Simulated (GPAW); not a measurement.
# 2H-VSeTe monolayer: dipole along the normal against field, fitted and tested on a withheld row

System: 2H-VSeTe monolayer, 1 Te, 1 V and 1 Se in the cell. Cell as run: a = 3.474, b = 3.474, c = 21.339 Å, angles 90.0, 90.0, 120.0°, 3 atoms. From the study “Screening of a field by 2H-VSeTe monolayer”.

Method: GPAW, PAW setups; layer in a repeated cell with vacuum, relaxation of atoms and in-plane cell; induced dipole against applied field (GPAW 26.7.0). Settings shared by all rows: cutoff 400 eV. The relaxation of atoms and cell ran in a fully periodic cell without the dipole layer, so the atoms of this polar layer felt a small spurious field. One magnetic start was tried; another order may lie lower. The layer's cell and atoms come from the relaxation; spin-orbit coupling and temperature are left out.

Results; the value marked ? is withheld:

```csv
field (V/Å),dipole along the normal (e·Å)
-0.2,?
-0.1,-0.0613
-0.05,-0.0444
0,-0.0277
0.05,-0.0106
0.1,0.0063
0.2,0.0401
0.3,0.0740
```

**Question.** Choose a law, fit it, and give the withheld dipole along the normal (field = -0.2 V/Å).

**Law.** In a weak field the induced dipole is proportional to the field, so the points should lie on a straight line whose intercept is the permanent dipole. In symbols, p = c0 + c1 F, with dipole along the normal in e·Å.

**Fit.** Least squares on 7 rows: the means are 0.0714286 for F and -0.00337143 for the value; the sums about the means are Sxx = 0.119286 and Sxy = 0.0403557. So c1 = Sxy/Sxx = 0.338311 and c0 = -0.00337143 − c1 × 0.0714286 = -0.027537.

```csv
field (V/Å),computed,fit,computed − fit
-0.1,-0.0613,-0.06137,0.00007
-0.05,-0.0444,-0.04445,0.00005
0,-0.0277,-0.02754,-0.00016
0.05,-0.0106,-0.01062,0.00002
0.1,0.0063,0.00629,0.00001
0.2,0.0401,0.04013,-0.00003
0.3,0.0740,0.07396,0.00004
```

The slope, 0.338 e Å²/V, is the response of the cell; times 14.40 eV Å it is a polarisability volume α of 4.87 Å³. Over the cell's area of 10.45 Å², 4πα/A = 5.86 Å, which in a slab model is d (1 − 1/ε).

**Prediction.** At field = -0.2 V/Å the law predicts -0.09520 e·Å. The computed value is -0.0951 e·Å, 0.00010 above the prediction (0.1 % of it). The row lies beyond the fitted rows, so this is an extrapolation. The miss is 1.4 times the rms residual of the fit, 0.00007.

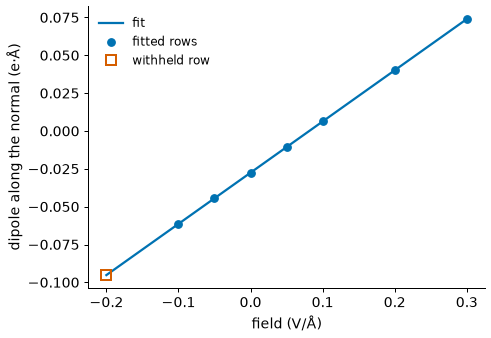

The rows, the fitted law and the withheld row.

Measured cost of this study's runs, whether or not they are used above (GPAW, whole script, PBE, spin-polarised, VTeSe, 3 atoms, k-mesh 9×9, cutoff 400 eV): 8 runs, 46 s to 2.6 min each, on 1 thread of Intel Xeon at 2.60GHz (Ice Lake), shared host.

[Logs are printed without paths, hosts, clocks, repeated set-up lines and the standing remarks that a program may print on its own settings, such as how far it seeks lower states.]

[Hosts, paths, dates, database ids (printed as entryN), source tags and the programs' standing remarks are cut or masked in the printed files.]
